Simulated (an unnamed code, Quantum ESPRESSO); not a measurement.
# Gate doping of 1T-SrClBr, 1 layer, part 3 of 7

How rigid are the bands of 1T-SrClBr, 1 layer under field-effect doping?

Quantum ESPRESSO 7.5; plane-wave DFT, LDA, GBRV ultrasoft pseudopotentials; geometry by the unnamed code with PAW datasets.

So far. Step 3 (Ground state: neutral sheet, no gate): The run needed 16 iterations to bring the estimated error under 1e-07 Ry.

## (6) Bands along a path: neutral sheet, no gate

A bands run reads the converged density and follows the path given under K_POINTS.

File g0.bands.in:

```
&control
  prefix = 'g0.bands'
  outdir = './out'
  pseudo_dir = './pseudo'
  calculation = 'bands'
  tefield = .true.
  dipfield = .true.
/
&system
  ibrav = 0
  nat = 3
  ntyp = 3
  ecutwfc = 40
  ecutrho = 200
  occupations = 'smearing'
  smearing = 'fd'
  degauss = 0.004
  edir = 3
  emaxpos = 0.214827
  eopreg = 0.01
  eamp = 0.0
  nbnd = 18
/
&electrons
  conv_thr = 1e-07
  mixing_beta = 0.4
  electron_maxstep = 120
  mixing_mode = 'local-TF'
/
ATOMIC_SPECIES
  Br  79.9040  br_lda_v1.4.uspp.F.UPF
  Sr  87.6200  sr_lda_v1.uspp.F.UPF
  Cl  35.4500  cl_lda_v1.4.uspp.F.UPF
CELL_PARAMETERS angstrom
  4.51830400455437 -0.00000000000000 0.00000000000000
  -2.25915200227719 3.91296604996505 0.00000000000000
  0.00000000000000 0.00000000000000 25.57012226010000
ATOMIC_POSITIONS crystal
  Br  0.666666666667 0.333333333333 0.442175475011
  Sr  -0.000000000000 -0.000000000000 0.505378900399
  Cl  0.333333333333 0.666666666667 0.558326433491
K_POINTS crystal_b
4
  0.0000000000 0.0000000000 0.0000000000 14
  0.5000000000 0.0000000000 0.0000000000 14
  0.3333333333 0.3333333333 0.0000000000 14
  0.0000000000 0.0000000000 0.0000000000 1
```

Run with:

```console
$ cp -r out/g0.save out/g0.bands.save
$ cp out/g0.xml out/g0.bands.xml
$ OMP_NUM_THREADS=1 mpirun -n 4 pw.x -nk 4 -in g0.bands.in > g0.bands.out
```

The log of the run:

```text
[banner, memory and clock lines left out]
Program PWSCF v.7.5 starts

          URL

     Presently no symmetry can be used with electric field

     Atomic positions and unit cell read from directory:
     ./out/g0.bands.save/

     G-vector sticks info

     bravais-lattice index     =            0
     lattice parameter (alat)  =       8.5384  a.u.
     unit-cell volume          =    3050.7803 (a.u.)^3
     number of atoms/cell      =            3
     number of atomic types    =            3
     number of electrons       =        24.00
     number of Kohn-Sham states=           18
     kinetic-energy cutoff     =      40.0000  Ry
     charge density cutoff     =     200.0000  Ry
     Exchange-correlation=  SLA  PZ   NOGX NOGC
                           (   1   1   0   0   0   0   0)

     celldm(1)=   8.538357  celldm(2)=   0.000000  celldm(3)=   0.000000
     celldm(4)=   0.000000  celldm(5)=   0.000000  celldm(6)=   0.000000

     crystal axes: (cart. coord. in units of alat)
               a(1) = (   1.000000  -0.000000   0.000000 )
               a(2) = (  -0.500000   0.866025   0.000000 )
               a(3) = (   0.000000   0.000000   5.659230 )

     reciprocal axes: (cart. coord. in units 2 pi/alat)
               b(1) = (  1.000000  0.577350 -0.000000 )
               b(2) = (  0.000000  1.154701 -0.000000 )
               b(3) = ( -0.000000 -0.000000  0.176702 )

     PseudoPot. # 1 for Br read from file:
     ./pseudo/br_lda_v1.4.uspp.F.UPF
     Pseudo is Ultrasoft + core correction, Zval =  7.0
     Generated by new atomic code, or converted to UPF format
     Using radial grid of  879 points,  6 beta functions with:
                l(1) =   0
                l(2) =   0
                l(3) =   1
                l(4) =   1
                l(5) =   2
                l(6) =   2
     Q(r) pseudized with  8 coefficients,  rinner =    1.100   1.100   1.100
                                                       1.100   1.100

     PseudoPot. # 2 for Sr read from file:
     ./pseudo/sr_lda_v1.uspp.F.UPF
     Pseudo is Ultrasoft + core correction, Zval = 10.0
     Generated by new atomic code, or converted to UPF format
     Using radial grid of  883 points,  6 beta functions with:
                l(1) =   0
                l(2) =   0
                l(3) =   1
                l(4) =   1
                l(5) =   2
                l(6) =   2
     Q(r) pseudized with  6 coefficients,  rinner =    1.400   1.400   1.400
                                                       1.400   1.400

     PseudoPot. # 3 for Cl read from file:
     ./pseudo/cl_lda_v1.4.uspp.F.UPF
     Pseudo is Ultrasoft + core correction, Zval =  7.0
     Generated by new atomic code, or converted to UPF format
     Using radial grid of  909 points,  6 beta functions with:
                l(1) =   0
                l(2) =   0
                l(3) =   1
                l(4) =   1
                l(5) =   2
                l(6) =   2
     Q(r) pseudized with  8 coefficients,  rinner =    1.300   1.300   1.300
                                                       1.300   1.300

     atomic species   valence    mass     pseudopotential
     Br                7.00    79.90400     Br( 1.00)
     Sr               10.00    87.62000     Sr( 1.00)
     Cl                7.00    35.45000     Cl( 1.00)

     No symmetry found

   Cartesian axes

     site n.     atom                  positions (alat units)
         1        Br     tau(   1) = (   0.5000000   0.2886751   2.5023728  )
         2        Sr     tau(   2) = (   0.0000000   0.0000000   2.8600555  )
         3        Cl     tau(   3) = (  -0.0000000   0.5773503   3.1596978  )

     number of k points=    43  Fermi-Dirac smearing, width (Ry)=  0.0040
                       cart. coord. in units 2pi/alat
        k(    1) = (   0.0000000   0.0000000   0.0000000), wk =   0.0465116
        k(    2) = (   0.0357143   0.0206197   0.0000000), wk =   0.0465116
        k(    3) = (   0.0714286   0.0412393   0.0000000), wk =   0.0465116
        k(    4) = (   0.1071429   0.0618590   0.0000000), wk =   0.0465116
        k(    5) = (   0.1428571   0.0824786   0.0000000), wk =   0.0465116
        k(    6) = (   0.1785714   0.1030983   0.0000000), wk =   0.0465116
        k(    7) = (   0.2142857   0.1237179   0.0000000), wk =   0.0465116
        k(    8) = (   0.2500000   0.1443376   0.0000000), wk =   0.0465116
        k(    9) = (   0.2857143   0.1649572   0.0000000), wk =   0.0465116
        k(   10) = (   0.3214286   0.1855769   0.0000000), wk =   0.0465116
        k(   11) = (   0.3571429   0.2061965   0.0000000), wk =   0.0465116
        k(   12) = (   0.3928571   0.2268162   0.0000000), wk =   0.0465116
        k(   13) = (   0.4285714   0.2474358   0.0000000), wk =   0.0465116
        k(   14) = (   0.4642857   0.2680555   0.0000000), wk =   0.0465116
        k(   15) = (   0.5000000   0.2886751   0.0000000), wk =   0.0465116
        k(   16) = (   0.4880952   0.3092948   0.0000000), wk =   0.0465116
        k(   17) = (   0.4761905   0.3299144   0.0000000), wk =   0.0465116
        k(   18) = (   0.4642857   0.3505341   0.0000000), wk =   0.0465116
        k(   19) = (   0.4523810   0.3711537   0.0000000), wk =   0.0465116
        k(   20) = (   0.4404762   0.3917734   0.0000000), wk =   0.0465116
        k(   21) = (   0.4285714   0.4123930   0.0000000), wk =   0.0465116
        k(   22) = (   0.4166667   0.4330127   0.0000000), wk =   0.0465116
        k(   23) = (   0.4047619   0.4536324   0.0000000), wk =   0.0465116
        k(   24) = (   0.3928571   0.4742520   0.0000000), wk =   0.0465116
        k(   25) = (   0.3809524   0.4948717   0.0000000), wk =   0.0465116
        k(   26) = (   0.3690476   0.5154913   0.0000000), wk =   0.0465116
        k(   27) = (   0.3571429   0.5361110   0.0000000), wk =   0.0465116
        k(   28) = (   0.3452381   0.5567306   0.0000000), wk =   0.0465116
        k(   29) = (   0.3333333   0.5773503   0.0000000), wk =   0.0465116
        k(   30) = (   0.3095238   0.5361110   0.0000000), wk =   0.0465116
        k(   31) = (   0.2857143   0.4948717   0.0000000), wk =   0.0465116
        k(   32) = (   0.2619048   0.4536324   0.0000000), wk =   0.0465116
        k(   33) = (   0.2380952   0.4123930   0.0000000), wk =   0.0465116
        k(   34) = (   0.2142857   0.3711537   0.0000000), wk =   0.0465116
        k(   35) = (   0.1904762   0.3299144   0.0000000), wk =   0.0465116
        k(   36) = (   0.1666667   0.2886751   0.0000000), wk =   0.0465116
        k(   37) = (   0.1428571   0.2474358   0.0000000), wk =   0.0465116
        k(   38) = (   0.1190476   0.2061965   0.0000000), wk =   0.0465116
[...]
1.4746   2.5731

          k = 0.3214 0.1856 0.0000 ( 13057 PWs)   bands (ev):

   -38.2710 -20.5404 -20.3975 -20.3061 -18.0610 -17.6811  -7.1907  -6.7949
    -6.7127  -6.1569  -5.8304  -5.6723  -0.0536   1.0299   1.3719   1.5781
     1.6096   2.7315

          k = 0.3571 0.2062 0.0000 ( 13033 PWs)   bands (ev):

   -38.2704 -20.5673 -20.3849 -20.3092 -18.0617 -17.6625  -7.2431  -6.7722
    -6.7018  -6.1602  -5.8533  -5.7031  -0.0929   1.1669   1.4725   1.7347
     1.7466   2.7895

          k = 0.3929 0.2268 0.0000 ( 13041 PWs)   bands (ev):

   -38.2699 -20.5896 -20.3738 -20.3118 -18.0661 -17.6438  -7.2903  -6.7505
    -6.6931  -6.1535  -5.8717  -5.7358  -0.1273   1.2517   1.6128   1.8607
     1.8771   2.8427

          k = 0.4286 0.2474 0.0000 ( 13031 PWs)   bands (ev):

   -38.2695 -20.6063 -20.3652 -20.3138 -18.0713 -17.6282  -7.3277  -6.7319
    -6.6869  -6.1433  -5.8851  -5.7651  -0.1537   1.2991   1.7442   1.9664
     1.9938   2.8853

          k = 0.4643 0.2681 0.0000 ( 13034 PWs)   bands (ev):

   -38.2693 -20.6165 -20.3597 -20.3150 -18.0753 -17.6180  -7.3516  -6.7191
    -6.6831  -6.1349  -5.8933  -5.7856  -0.1703   1.3243   1.8134   2.0715
     2.0775   2.9125

          k = 0.5000 0.2887 0.0000 ( 13030 PWs)   bands (ev):

   -38.2692 -20.6200 -20.3579 -20.3154 -18.0768 -17.6144  -7.3598  -6.7144
    -6.6819  -6.1317  -5.8960  -5.7930  -0.1759   1.3323   1.8314   2.0990
     2.1311   2.9218

          k = 0.4881 0.3093 0.0000 ( 13018 PWs)   bands (ev):

   -38.2692 -20.6192 -20.3578 -20.3168 -18.0756 -17.6150  -7.3574  -6.7203
    -6.6778  -6.1310  -5.9002  -5.7923  -0.1680   1.3282   1.8020   2.1261
     2.1403   2.9129

          k = 0.4762 0.3299 0.0000 ( 13004 PWs)   bands (ev):

   -38.2692 -20.6169 -20.3576 -20.3209 -18.0721 -17.6169  -7.3503  -6.7334
    -6.6702  -6.1289  -5.9121  -5.7910  -0.1445   1.3156   1.7394   2.1465
     2.2025   2.8937

          k = 0.4643 0.3505 0.0000 ( 13016 PWs)   bands (ev):

   -38.2691 -20.6132 -20.3574 -20.3276 -18.0664 -17.6199  -7.3386  -6.7495
    -6.6631  -6.1256  -5.9298  -5.7899  -0.1061   1.2938   1.6704   2.1704
     2.2780   2.8744

          k = 0.4524 0.3712 0.0000 ( 12988 PWs)   bands (ev):

   -38.2691 -20.6080 -20.3570 -20.3367 -18.0589 -17.6239  -7.3226  -6.7674
    -6.6581  -6.1215  -5.9514  -5.7900  -0.0541   1.2628   1.6044   2.2047
     2.3452   2.8619

          k = 0.4405 0.3918 0.0000 ( 12990 PWs)   bands (ev):

   -38.2690 -20.6015 -20.3566 -20.3478 -18.0500 -17.6287  -7.3025  -6.7865
    -6.6554  -6.1170  -5.9747  -5.7917   0.0101   1.2233   1.5439   2.2501
     2.3952   2.8610

          k = 0.4286 0.4124 0.0000 ( 12996 PWs)   bands (ev):

   -38.2689 -20.5938 -20.3609 -20.3559 -18.0400 -17.6340  -7.2789  -6.8066
    -6.6553  -6.1128  -5.9976  -5.7951   0.0847   1.1770   1.4886   2.3057
     2.4249   2.8739

          k = 0.4167 0.4330 0.0000 ( 12994 PWs)   bands (ev):

   -38.2688 -20.5849 -20.3751 -20.3554 -18.0296 -17.6396  -7.2523  -6.8279
    -6.6577  -6.1100  -6.0177  -5.8003   0.1677   1.1262   1.4372   2.3683
     2.4386   2.8985

          k = 0.4048 0.4536 0.0000 ( 12980 PWs)   bands (ev):

   -38.2688 -20.5752 -20.3902 -20.3549 -18.0192 -17.6451  -7.2233  -6.8505
    -6.6621  -6.1100  -6.0325  -5.8069   0.2570   1.0730   1.3885   2.4198
     2.4573   2.9312

          k = 0.3929 0.4743 0.0000 ( 12980 PWs)   bands (ev):

   -38.2687 -20.5648 -20.4058 -20.3543 -18.0096 -17.6502  -7.1927  -6.8744
    -6.6678  -6.1135  -6.0407  -5.8146   0.3504   1.0187   1.3418   2.4277
     2.5144   2.9699

          k = 0.3810 0.4949 0.0000 ( 12990 PWs)   bands (ev):

   -38.2686 -20.5541 -20.4212 -20.3538 -18.0011 -17.6546  -7.1614  -6.8997
    -6.6738  -6.1194  -6.0431  -5.8230   0.4453   0.9644   1.2972   2.4281
     2.5705   3.0153

          k = 0.3690 0.5155 0.0000 ( 12986 PWs)   bands (ev):

   -38.2685 -20.5435 -20.4356 -20.3533 -17.9943 -17.6579  -7.1305  -6.9258
    -6.6792  -6.1253  -6.0422  -5.8311   0.5390   0.9111   1.2555   2.4311
     2.6111   3.0673

          k = 0.3571 0.5361 0.0000 ( 12988 PWs)   bands (ev):

   -38.2685 -20.5340 -20.4481 -20.3530 -17.9894 -17.6602  -7.1017  -6.9515
    -6.6832  -6.1298  -6.0402  -5.8382   0.6275   0.8594   1.2189   2.4375
     2.6341   3.1201

          k = 0.3452 0.5567 0.0000 ( 12960 PWs)   bands (ev):

   -38.2684 -20.5269 -20.4570 -20.3528 -17.9865 -17.6615  -7.0785  -6.9731
    -6.6855  -6.1325  -6.0386  -5.8431   0.7050   0.8099   1.1915   2.4447
     2.6436   3.1614

          k = 0.3333 0.5774 0.0000 ( 12948 PWs)   bands (ev):

   -38.2684 -20.5243 -20.4602 -20.3527 -17.9856 -17.6618  -7.0687  -6.9824
    -6.6862  -6.1332  -6.0379  -5.8449   0.7625   0.7638   1.1805   2.4483
     2.6459   3.1774

          k = 0.3095 0.5361 0.0000 ( 12980 PWs)   bands (ev):

   -38.2685 -20.5319 -20.4501 -20.3530 -17.9887 -17.6612  -7.0957  -6.9556
    -6.6848  -6.1313  -6.0396  -5.8368   0.6788   0.7960   1.2285   2.4274
     2.6306   3.1185

          k = 0.2857 0.4949 0.0000 ( 12981 PWs)   bands (ev):

   -38.2687 -20.5430 -20.4314 -20.3534 -17.9958 -17.6613  -7.1327  -6.9152
    -6.6847  -6.1303  -6.0381  -5.8132   0.6056   0.7545   1.3252   2.3630
     2.5264   3.0236

          k = 0.2619 0.4536 0.0000 ( 13009 PWs)   bands (ev):

   -38.2690 -20.5487 -20.4150 -20.3524 -18.0043 -17.6647  -7.1564  -6.8800
    -6.6904  -6.1370  -6.0220  -5.7786   0.5377   0.7047   1.3954   2.2555
     2.3102   2.9632

          k = 0.2381 0.4124 0.0000 ( 13031 PWs)   bands (ev):

   -38.2695 -20.5460 -20.4066 -20.3472 -18.0129 -17.6726  -7.1623  -6.8533
    -6.7018  -6.1490  -5.9901  -5.7386   0.4710   0.6737   1.3961   2.0516
     2.1198   2.9112

          k = 0.2143 0.3712 0.0000 ( 13019 PWs)   bands (ev):

   -38.2701 -20.5345 -20.4078 -20.3374 -18.0220 -17.6841  -7.1512  -6.8374
    -6.7156  -6.1577  -5.9480  -5.6988   0.4089   0.6592   1.3106   1.7996
     1.9853   2.8402

          k = 0.1905 0.3299 0.0000 ( 13003 PWs)   bands (ev):

   -38.2708 -20.5146 -20.4156 -20.3257 -18.0336 -17.6966  -7.1269  -6.8334
    -6.7283  -6.1545  -5.9005  -5.6640   0.3582   0.6371   1.1708   1.5709
     1.8604   2.7462

          k = 0.1667 0.2887 0.0000 ( 13033 PWs)   bands (ev):

   -38.2716 -20.4885 -20.4258 -20.3147 -18.0509 -17.7064  -7.0951  -6.8403
    -6.7392  -6.1311  -5.8509  -5.6384   0.3230   0.5590   1.0521   1.3799
     1.7199   2.5871

          k = 0.1429 0.2474 0.0000 ( 13049 PWs)   bands (ev):

   -38.2725 -20.4653 -20.4293 -20.3053 -18.0763 -17.7103  -7.0623  -6.8537
    -6.7502  -6.0823  -5.8016  -5.6252   0.2980   0.4041   0.9932   1.2382
     1.5631   2.3796

          k = 0.1190 0.2062 0.0000 ( 13091 PWs)   bands (ev):

   -38.2733 -20.4669 -20.4051 -20.2977 -18.1094 -17.7075  -7.0357  -6.8660
    -6.7625  -6.0085  -5.7549  -5.6255   0.1569   0.3376   0.9466   1.1444
     1.4296   2.2017

          k = 0.0952 0.1650 0.0000 ( 13097 PWs)   bands (ev):

   -38.2741 -20.4786 -20.3696 -20.2919 -18.1469 -17.6995  -7.0233  -6.8675
    -6.7756  -5.9176  -5.7134  -5.6374  -0.0653   0.3671   0.8756   1.0702
     1.3664   2.0555

          k = 0.0714 0.1237 0.0000 ( 13073 PWs)   bands (ev):

   -38.2747 -20.4902 -20.3354 -20.2875 -18.1838 -17.6893  -7.0273  -6.8538
    -6.7883  -5.8247  -5.6805  -5.6537  -0.2755   0.4260   0.7849   1.0114
     1.3591   1.9415

          k = 0.0476 0.0825 0.0000 ( 13073 PWs)   bands (ev):

   -38.2752 -20.4994 -20.3072 -20.2846 -18.2150 -17.6797  -7.0392  -6.8326
    -6.7989  -5.7551  -5.6682  -5.6480  -0.4475   0.5046   0.7002   0.9663
     1.3688   1.8591

          k = 0.0238 0.0412 0.0000 ( 13089 PWs)   bands (ev):

   -38.2755 -20.5054 -20.2888 -20.2829 -18.2357 -17.6730  -7.0497  -6.8150
    -6.8058  -5.7379  -5.6437  -5.6333  -0.5607   0.5846   0.6434   0.9232
     1.3778   1.8086

          k = 0.0000 0.0000 0.0000 ( 13135 PWs)   bands (ev):

   -38.2756 -20.5074 -20.2823 -20.2823 -18.2430 -17.6706  -7.0536  -6.8082
    -6.8082  -5.7394  -5.6280  -5.6280  -0.6003   0.6237   0.6237   0.8993
     1.3812   1.7914

     XML data file, pseudopotentials, collected wavefunctions

[key lines of the parts left out:]
Dipole field          0.0003 Ry au,
```

This step gave:

| Item | Value |
| --- | --- |
| valence top, on the run's zero | -5.625 eV |
| conduction bottom, on the run's zero | -0.6003 eV |

Band numbers count within the set of bands kept for display. The electronic bands at the labelled points (eV, zero at the highest filled level of the SCF mesh; v1 is the highest filled band, c1 the lowest empty one):

```
point     v4     v3     v2     v1    c1    c2    c3    c4
    Γ  -1.18  -0.11   0.00   0.00  5.03  6.25  6.25  6.53
    M  -1.06  -0.51  -0.27  -0.17  5.45  6.96  7.46  7.72
    K  -1.06  -0.51  -0.41  -0.22  6.39  6.39  6.81  8.07
    Γ  -1.18  -0.11   0.00   0.00  5.03  6.25  6.25  6.53
```

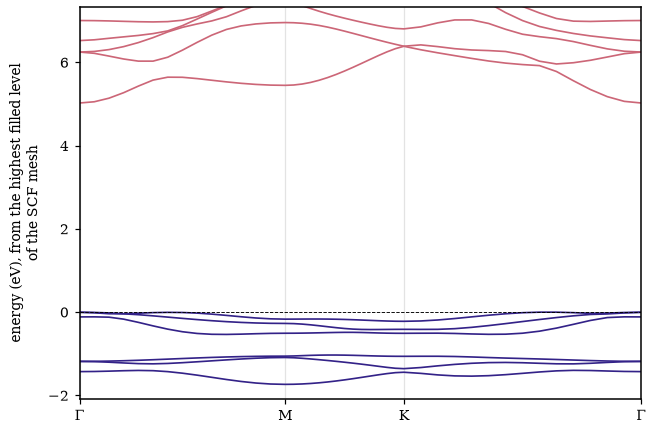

Electronic bands along the path; lines of filled and empty bands in two colours.

Along this path the valence top lies between K and Γ and the conduction bottom at Γ.

(Part 3 of 7 ends here.)

[Logs are printed without paths, hosts, clocks, repeated set-up lines and the standing remarks that a program may print on its own settings, such as how far it seeks lower states.]

[Hosts, paths, dates, database ids (printed as entryN), source tags and the programs' standing remarks are cut or masked in the printed files.]

[Maps of the electrostatic potential energy from the unnamed code leave out the sawtooth potential of an applied field or a dipole correction, so their vacuum need not be flat; planar profiles and work functions include it.]
